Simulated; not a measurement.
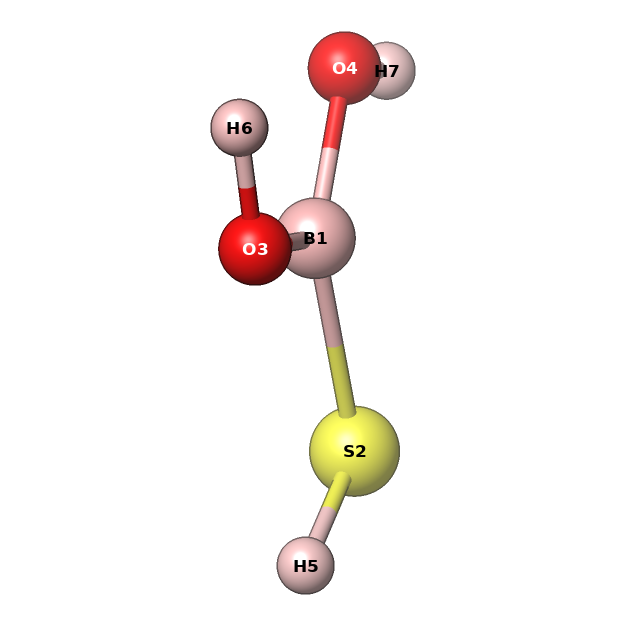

B1 lies behind O3. The molecule seen a little off the O3–B1 bond, O3 in front. Atoms fade into the background with distance from the viewer. Computed geometry: PBE0-D4/def2-TZVP optimisation.

### What is the torsion angle H6–O3–B1–S2? The sign is positive where the front bond must turn clockwise to cover the back bond.

180°, antiperiplanar (anti).

Run time: a run of the PBE0-D4/def2-TZVP relaxation behind this (7 atoms in its input) took 4.4 s on 8 threads of Arm Neoverse V2. The host was shared, so the time is rough. The program was a development build.
